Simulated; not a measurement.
**Frequency calculation, with input and output: Si2NH7**

Si2NH7, computed with HF/6-31G*, RHF.

The geometry was optimised with HF/6-31G*. Figures and captions count atoms from 1; the log counts them from 0 in places.

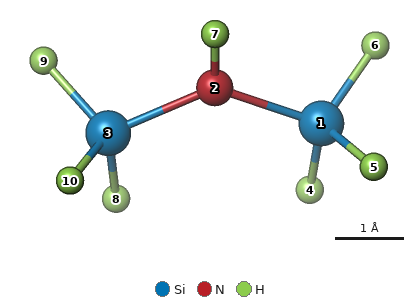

*The structure as given in the input (ball-and-stick view, seen at a tilt; atoms are numbered from 1 in the order of the input).*

Input:
```yaml
crystal:
  periodic: [false, false, false]
  atoms:
    - {symbol: Si, position_ang: [-1.049207, 0.768781, -0.895604]}
    - {symbol: N, position_ang: [0.086365, 0.469451, 0.378526]}
    - {symbol: Si, position_ang: [1.013054, -0.944485, 0.758731]}
    - {symbol: H, position_ang: [-1.430747, -0.525297, -1.486336]}
    - {symbol: H, position_ang: [-0.498683, 1.628625, -1.965322]}
    - {symbol: H, position_ang: [-2.247991, 1.450448, -0.366347]}
    - {symbol: H, position_ang: [0.281430, 1.264135, 0.958331]}
    - {symbol: H, position_ang: [0.444068, -2.081854, 0.015885]}
    - {symbol: H, position_ang: [0.962083, -1.218157, 2.209378]}
    - {symbol: H, position_ang: [2.439629, -0.811648, 0.392758]}
basis:
  gaussian:
    orbitals: "6-31G*"
hamiltonian:
  xc: hf
phonons:
  temperatures: {t_min: 298.15, t_max: 298.15, t_step: 1}
```

Hardware: 1 thread of AMD EPYC (Zen 5), 64 GiB of memory available, shared host.

Launch command:
```bash
dft run run.yaml --threads 1 --pin off --max-ram 3480MiB --events-out events.jsonl --progress --plain --runs-dir runs
```

Output:
```
Functional definition: HF
  name "HF"
  exchange = exact_x
  correlation = 0
745 factors; integrals over basis functions are off by at most 7.1e-4 eV
mean field evaluation 1: about -17314.5543 eV, gradient 3.1e1 eV
mean field evaluation 2: about -17314.6206 eV, gradient 3.1e1 eV
mean field evaluation 4: about -17316.9563 eV, gradient 2.9e0 eV
mean field evaluation 8: about -17316.9908 eV, gradient 2.7e-4 eV
mean field -17316.99079686 eV, -636.3876739068 hartree, gradient 1.9e-5 eV, S^2 0.000000; 0 other end points of the search recorded, 0 dependent functions left out
the calculation of the forces begins
reference -17316.99079686 eV, -636.3876739068 hartree; 21, 21 occupied and 46, 46 virtual orbitals, 745 factors
these checks for a lower state are left out or cut short: stability, starts, cluster_reference, orbital_swaps, neighbouring_geometries, increment
745 factors; integrals over basis functions are off by at most 7.1e-4 eV
mean field evaluation 16: about -17316.9907 eV, gradient 1.0e-6 eV
mean field -17316.99068270 eV, -636.3876697115 hartree, gradient 1.7e-6 eV, S^2 0.000000; 0 other end points of the search recorded, 0 dependent functions left out
[... from here on the field's lines of each further geometry are left out, up to the last ...]
the calculation of the forces begins
reference -17316.99078520 eV, -636.3876734783 hartree; 21, 21 occupied and 46, 46 virtual orbitals, 745 factors
these checks for a lower state are left out or cut short: stability, starts, cluster_reference, orbital_swaps, neighbouring_geometries, increment
745 factors; integrals over basis functions are off by at most 7.1e-4 eV
mean field -17316.99078531 eV, -636.3876734821 hartree, gradient 1.5e-6 eV, S^2 0.000000; 0 other end points of the search recorded, 0 dependent functions left out
the calculation of the forces begins
reference -17316.99078531 eV, -636.3876734821 hartree; 21, 21 occupied and 46, 46 virtual orbitals, 745 factors
WARN: phonons: modes at or below zero, which the zero-point energy, F, S and C_V leave out: 1, the lowest at -11.55 cm⁻¹. A minimum has none, and a first-order saddle one
Total energy: -17316.99079686 eV, -636.3876739068 hartree
Atom 0 at    -1.049207     0.768781    -0.895604 Å, force    -0.000016     0.000839    -0.000199 eV/Å
Atom 1 at     0.086365     0.469451     0.378526 Å, force     0.000152     0.000799     0.000639 eV/Å
Atom 2 at     1.013054    -0.944485     0.758731 Å, force     0.000711     0.000220     0.000395 eV/Å
Atom 3 at    -1.430747    -0.525297    -1.486336 Å, force    -0.000106    -0.000491    -0.000097 eV/Å
Atom 4 at    -0.498683     1.628625    -1.965322 Å, force     0.000004     0.000007    -0.000065 eV/Å
Atom 5 at    -2.247991     1.450448    -0.366347 Å, force    -0.000162     0.000001     0.000107 eV/Å
Atom 6 at     0.281430     1.264135     0.958331 Å, force    -0.000260    -0.000954    -0.000666 eV/Å
Atom 7 at     0.444068    -2.081854     0.015885 Å, force    -0.000298    -0.000336    -0.000254 eV/Å
Atom 8 at     0.962083    -1.218157     2.209378 Å, force    -0.000090    -0.000055     0.000165 eV/Å
Atom 9 at     2.439629    -0.811648     0.392758 Å, force     0.000064    -0.000030    -0.000026 eV/Å
Dipole moment:     0.038481     0.150557     0.107968 e Å
Vibrations: -11.55 40.67 233.03 394.68 628.58 696.67 763.50 802.82 899.83 988.96 1021.58 1035.30 1050.82 1073.38 1083.85 1117.38 1357.14 2350.30 2354.22 2369.49 2378.57 2391.53 2407.25 3769.41 cm⁻¹, zero-point energy 1.934711 eV
```

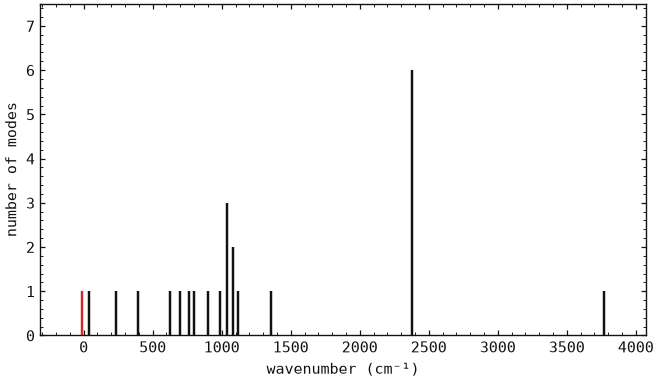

*Harmonic vibrational wavenumbers from the force constants; neighbouring modes closer than 17 cm⁻¹ are counted in one stick, and imaginary ones are drawn at negative wavenumbers.*

24 modes from 12i to 3769 cm⁻¹, 1 imaginary beyond 8i (12i cm⁻¹): not a clean minimum; so soft a mode can be a shallow saddle, an incomplete relaxation or noise of the force constants.

Summary:

| quantity | value |
| --- | --- |
| outcome | converged |
| total energy | −636.387674 hartree |
| basis functions | 67 |
| largest force | 0.001 eV/Å |
| zero-point energy | 0.071099 hartree |
| dipole moment | 0.91 D |
| wavenumbers, lowest and highest | 12i and 3769 cm⁻¹ |
| wall time | 26 s |
| peak memory | 0.13 GiB |
